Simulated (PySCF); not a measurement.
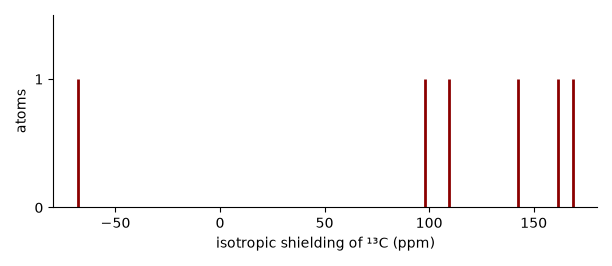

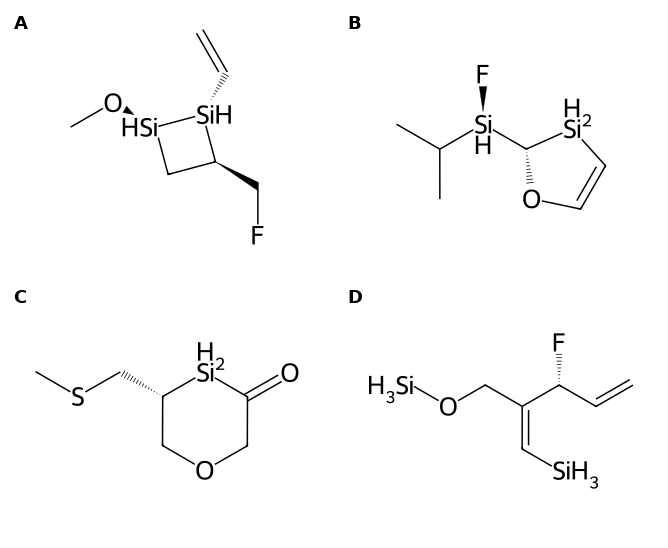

The sticks are computed shieldings of one of the molecules, for one fixed geometry (GFN2-xTB) with near-equal lines merged to their mean. Low shielding means a high chemical shift. Method: GIAO PBE0/pcSseg-1 NMR shielding, non-relativistic, gas phase (PySCF 2.14.0).

### Match the spectrum to a structure.

C, `CSC[C@H]1COCC(=O)[SiH2]1`. Its 6 C atoms give lines at −68.0, 98.2, 109.6, 142.3, 161.5, 168.7 ppm.

The geometry is semi-empirical. Around Si such bond lengths and angles can be off by a tenth of an ångström or more and by several degrees, and values that hang on the shape move with them.

Timing: 4 timed runs behind this (PBE0/pcSseg-1 NMR shielding; inputs of 22 to 23 atoms) took 2.1 to 2.5 min of wall time each, on one thread of Arm Neoverse N1. The hosts were shared with other jobs, which can slow a run.
